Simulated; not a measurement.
# SnTe (SMILES [Sn][Te]), step by step

Wanted: a series of 28 runs (HF/STO-3G, UHF/STO-3G, HF/3-21G, UHF/3-21G, PBE/def2-SVP, UPBE/def2-SVP, B3LYP-D4/def2-TZVP, UB3LYP-D4/def2-TZVP, and more) of SnTe. 

Program for the calculation: unnamed code.

## Step 1: Starting point

The species is SnTe (2 atoms), meant as a singlet with charge 0. SMILES: `[Sn][Te]`. The shape is that of a PBE0-D4/def2-TZVP optimisation. The run starts from this shape.

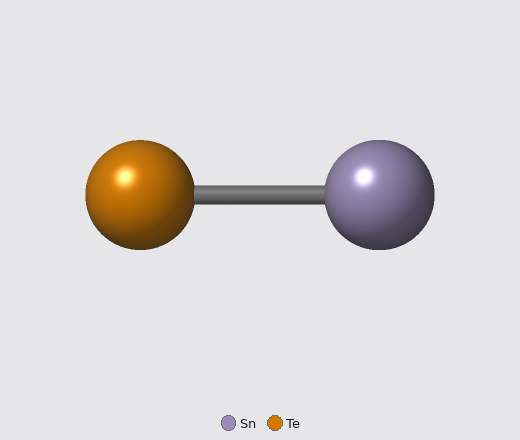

The structure, seen from a chosen angle (tin purple, tellurium orange).

## Step 2: A structure relaxation at HF/STO-3G (run 1)

job.yaml

```yaml
crystal:
  periodic: [false, false, false]
  atoms:
    - symbol: Sn
      position_ang: [0.000000, 0.000000, 0.009440]
    - symbol: Te
      position_ang: [-0.000000, -0.000000, 2.527330]
basis:
  gaussian:
    orbitals: STO-3G
hamiltonian:
  xc: hf
relax:
  f_tol: 0.002
output: {orbitals: {seedname: orbitals}}
```

Launch:

```console
$ dft run job.yaml --threads 1 --pin off --max-ram 3480MiB --events-out events.jsonl --progress --plain --runs-dir runs
```

Standard output:

```text
Warning: RAYON_NUM_THREADS=1 ignored (pool sized by the plan → 1); use --threads N
The last accepted step is kept in runs//last_step.txt (removed where the run ends without a failure and the disk answers)
[... 43 lines left out ...]
Total energy: -340426.89842846 eV, -12510.4577676066 hartree
[... 2 lines left out ...]
Dipole moment:    -0.000000    -0.000000    -0.804975 e Å
```

Run time: 7.5 s. Hardware: 1 thread of Arm Neoverse V2, shared host; peak memory 0.14 GiB.

Steps, from the record of the run:

```
step  energy from the first frame kept (eV)  largest force (eV/Å)
   1                                 0.0000                1.4039
   2                                 0.2304                4.2706
   3                                -0.0464                0.1777
   4                                -0.0471                0.0099
   5                                -0.0471                0.0011
```

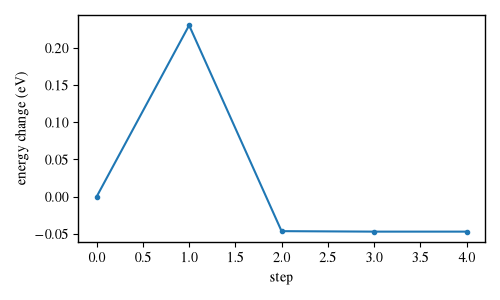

Energy along the run.

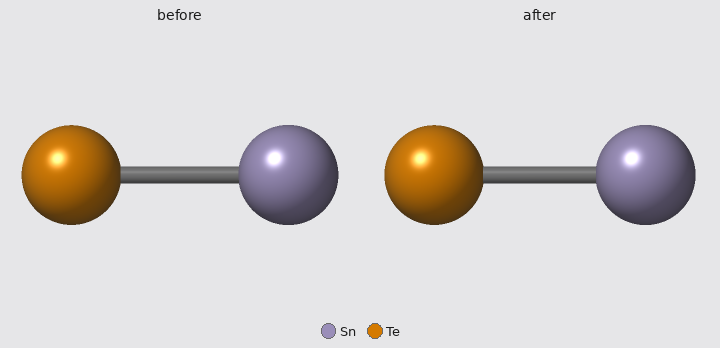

Before and after, at one scale.

After the run. Bond lengths: Sn1–Te2 2.453 Å.

## Step 3: Vibrational wavenumbers at HF/STO-3G (run 2)

in.yaml

```yaml
crystal:
  periodic: [false, false, false]
  atoms:
    - {symbol: Sn, position_ang: [-0.000000, 0.000000, 0.041861]}
    - {symbol: Te, position_ang: [0.000000, -0.000000, 2.494909]}
basis:
  gaussian: {orbitals: STO-3G}
magnetization: {spin_polarized: false}
hamiltonian: {xc: hf}
phonons: {temperatures: {t_min: 298.15, t_max: 298.15, t_step: 1}}
```

Launch:

```console
$ dft run in.yaml --threads 1 --pin off --max-ram 3480MiB --events-out events.jsonl --progress --plain --runs-dir runs
```

Standard output:

```text
Warning: RAYON_NUM_THREADS=1 ignored (pool sized by the plan → 1); use --threads N
[... 76 lines left out ...]
Total energy: -340426.89843410 eV, -12510.4577678135 hartree
[... 2 lines left out ...]
Dipole moment:     0.000000     0.000000    -0.804973 e Å
Vibrations: 325.76 cm⁻¹, zero-point energy 0.020194 eV
```

It took 14 s on 1 thread of Arm Neoverse V2, shared host; peak memory 0.14 GiB.

Runs 3 to 6 aren't shown in full; the table further down has their settings and results.

## Step 4: The doublet cation: a single-point energy at UHF/3-21G (run 7)

input.yaml

```yaml
crystal:
  periodic: [false, false, false]
  atoms:
    - {symbol: Sn, position_ang: [-0.000000, -0.000000, -0.030691]}
    - {symbol: Te, position_ang: [0.000000, 0.000000, 2.567461]}
basis:
  gaussian: {orbitals: 3-21G.json}
total_charge: 1
magnetization: {spin_polarized: true, initial_magnetization: 1}
hamiltonian: {xc: hf}
```

The basis set 3-21G is read from a file made from the Basis Set Exchange's data (not shown).

Launch:

```console
$ dft run input.yaml --threads 1 --pin off --max-ram 3480MiB --events-out events.jsonl --progress --plain --runs-dir runs
```

Standard output:

```text
Warning: RAYON_NUM_THREADS=1 ignored (pool sized by the plan → 1); use --threads N
Functional definition: HF
  name "HF"
  exchange = exact_x
  correlation = 0
808 factors; integrals over basis functions are off by at most 5.0e-4 eV
mean field evaluation 1: about -342305.4323 eV, gradient 1.8e1 eV
mean field evaluation 2: about -342305.4440 eV, gradient 1.8e1 eV
mean field evaluation 4: about -342308.9055 eV, gradient 1.8e0 eV
mean field evaluation 8: about -342308.9838 eV, gradient 8.4e-2 eV
mean field evaluation 16: about -342308.9972 eV, gradient 2.8e-3 eV
mean field evaluation 32: about -342309.5604 eV, gradient 1.5e-5 eV
mean field evaluation 64: about -342309.4237 eV, gradient 5.6e-1 eV
mean field evaluation 96: about -342309.5424 eV, gradient 3.7e-1 eV
mean field evaluation 128: about -342309.5604 eV, gradient 2.3e-2 eV
mean field evaluation 160: about -342308.6201 eV, gradient 2.3e0 eV
mean field evaluation 192: about -342308.9526 eV, gradient 1.0e-1 eV
mean field evaluation 224: about -342305.7884 eV, gradient 3.9e0 eV
mean field evaluation 256: about -342296.3981 eV, gradient 1.0e1 eV
mean field -342309.56041417 eV, -12579.6443194672 hartree, gradient 1.7e-6 eV, S^2 0.780533; 9 other end points of the search recorded, 0 dependent functions left out
reference -342309.56041417 eV, -12579.6443194672 hartree; 51, 50 occupied and 15, 16 virtual orbitals, 808 factors
Total energy: -342309.56041417 eV, -12579.6443194672 hartree
```

Wall time 24 s (1 thread of Arm Neoverse V2, shared host); peak memory 0.27 GiB.

Runs 8 to 27 aren't shown in full; the table further down has their settings and results.

## Step 5: Vibrational wavenumbers at wB97M-V/def2-TZVPD (core potential) (run 28)

in.yaml

```yaml
basis:
  gaussian: {orbitals: def2-TZVPD}
crystal:
  periodic: [false, false, false]
  atoms:
    - {symbol: Sn, position_ang: [0.000000, -0.000000, 0.022921]}
    - {symbol: Te, position_ang: [-0.000000, 0.000000, 2.513849]}
hamiltonian: {xc: {name: wB97M-V}}
phonons: {temperatures: {t_min: 298.15, t_max: 298.15, t_step: 1}}
magnetization: {spin_polarized: false}
```

Launch:

```console
$ dft run in.yaml --threads 1 --pin off --max-ram 3480MiB --events-out events.jsonl --progress --plain --runs-dir runs
```

Standard output:

```text
Warning: RAYON_NUM_THREADS=1 ignored (pool sized by the plan → 1); use --threads N
[... 25 lines left out ...]
916 factors; their error is unknown
[... 16 lines left out ...]
916 factors; their error is unknown
[... 12 lines left out ...]
916 factors; their error is unknown
[... 11 lines left out ...]
916 factors; their error is unknown
[... 6 lines left out ...]
916 factors; their error is unknown
[... 5 lines left out ...]
916 factors; their error is unknown
[... 5 lines left out ...]
916 factors; their error is unknown
[... 5 lines left out ...]
916 factors; their error is unknown
[... 6 lines left out ...]
916 factors; their error is unknown
[... 5 lines left out ...]
916 factors; their error is unknown
[... 7 lines left out ...]
Dipole moment:     0.000000    -0.000000    -0.554645 e Å
Vibrations: 284.24 cm⁻¹, zero-point energy 0.017620 eV
```

It took 93 s on 1 thread of Arm Neoverse V2, shared host; peak memory 0.3 GiB.

## Step 6: The series

```
run                                   level         task  walk f tol  partner    energy (Eh)  dipole moment (D)  wall time
  1                               HF/STO-3G     optimise       0.002     base  -12510.457768               3.87      7.5 s
  2                               HF/STO-3G  frequencies           –     base  -12510.457768               3.87       14 s
  3                              UHF/STO-3G       energy           –   cation  -12510.268516                  –       11 s
  4                              UHF/STO-3G     optimise           –   cation  -12510.281657                  –       45 s
  5                                HF/3-21G     optimise       0.002     base  -12579.922451               3.92       11 s
  6                                HF/3-21G  frequencies           –     base  -12579.922451               3.92       21 s
  7                               UHF/3-21G       energy           –   cation  -12579.644319                  –       24 s
  8                               UHF/3-21G     optimise           –   cation  -12579.660188                  –       77 s
  9           PBE/def2-SVP (core potential)     optimise       0.002     base    -482.366239               2.18      5.1 s
 10           PBE/def2-SVP (core potential)  frequencies           –     base    -482.366239               2.18      7.8 s
 11          UPBE/def2-SVP (core potential)       energy           –   cation    -482.051732                  –      6.3 s
 12          UPBE/def2-SVP (core potential)     optimise           –   cation    -482.057211                  –       19 s
 13     B3LYP-D4/def2-TZVP (core potential)     optimise       0.002     base    -482.553326               2.54       14 s
 14     B3LYP-D4/def2-TZVP (core potential)  frequencies           –     base    -482.553326               2.54       24 s
 15    UB3LYP-D4/def2-TZVP (core potential)       energy           –   cation    -482.238431                  –       20 s
 16    UB3LYP-D4/def2-TZVP (core potential)     optimise           –   cation    -482.244212                  –       55 s
 17   PBE-D3(BJ)/def2-TZVP (core potential)     optimise       0.002     base    -482.383767               2.32       11 s
 18   PBE-D3(BJ)/def2-TZVP (core potential)  frequencies           –     base    -482.383767               2.32       16 s
 19  UPBE-D3(BJ)/def2-TZVP (core potential)       energy           –   cation    -482.069739                  –       11 s
 20  UPBE-D3(BJ)/def2-TZVP (core potential)     optimise           –   cation    -482.075138                  –       41 s
 21      wB97X-V/def2-TZVP (core potential)     optimise       0.002     base    -482.335451               2.77       42 s
 22      wB97X-V/def2-TZVP (core potential)  frequencies           –     base    -482.335451               2.77       62 s
 23        SVWN5/def2-TZVP (core potential)     optimise       0.002     base    -481.685217               2.14      5.1 s
 24        SVWN5/def2-TZVP (core potential)  frequencies           –     base    -481.685217               2.14       11 s
 25       USVWN5/def2-TZVP (core potential)       energy           –   cation    -481.357419                  –      6.3 s
 26       USVWN5/def2-TZVP (core potential)     optimise           –   cation    -481.362692                  –       24 s
 27     wB97M-V/def2-TZVPD (core potential)     optimise       0.002     base    -482.304888               2.66       59 s
 28     wB97M-V/def2-TZVPD (core potential)  frequencies           –     base    -482.304888               2.66       93 s
```

## Step 7: Outcome

| quantity | value |
| --- | --- |
| run 28, wB97M-V/def2-TZVPD: total energy | -482.30489 Eh |
| run 28, wB97M-V/def2-TZVPD: dipole moment | 2.66 D |
| run 28, wB97M-V/def2-TZVPD: largest force on an atom | 0.001 eV/Å |
| run 28, wB97M-V/def2-TZVPD: harmonic wavenumber | 284 cm⁻¹ |
| run 28, wB97M-V/def2-TZVPD: zero-point energy | 1.7 kJ/mol |
| vertical ionisation energy (to the doublet cation), HF/STO-3G | 5.150 eV |
| vertical ionisation energy (to the doublet cation), HF/3-21G | 7.568 eV |
| vertical ionisation energy (to the doublet cation), PBE/def2-SVP | 8.558 eV |
| vertical ionisation energy (to the doublet cation), B3LYP-D4/def2-TZVP | 8.569 eV |
| vertical ionisation energy (to the doublet cation), PBE-D3(BJ)/def2-TZVP | 8.545 eV |
| vertical ionisation energy (to the doublet cation), SVWN5/def2-TZVP | 8.920 eV |
| adiabatic ionisation energy (to the doublet cation, no zero-point term), HF/3-21G | 7.137 eV |
| adiabatic ionisation energy (to the doublet cation, no zero-point term), PBE/def2-SVP | 8.409 eV |

What this shows: At HF/STO-3G: removing an electron at fixed nuclei costs 5.15 eV (497 kJ/mol). Its partner is spin-contaminated (⟨S²⟩ = 1.57 against 0.75), so the difference is in doubt. In a minimal basis such a difference can be off by several eV, whatever the method. At HF/3-21G: removing an electron at fixed nuclei costs 7.57 eV (175 kcal/mol). At PBE/def2-SVP: removing an electron at fixed nuclei costs 8.56 eV (197 kcal/mol). At B3LYP-D4/def2-TZVP: removing an electron at fixed nuclei costs 8.57 eV (827 kJ/mol). Totals of different functionals can't be ranked against each other. Some runs of one species differ in core potentials or relativity; totals across that change don't compare. In runs 1, 2, 3, 4 the basis is minimal, so the values are rough. In runs 1, 2, 3, 4, 5, 6, 7, 8 relativity is left out where basis or elements ask for it. Spin contamination of the reference: run 8 ⟨S²⟩ = 1.75, run 3 ⟨S²⟩ = 1.57, run 4 ⟨S²⟩ = 0.96. Where it is this large, the reference is a mixture of spin states, and values that rest on it are in doubt. All runs together took 12 min, the longest 93 s.
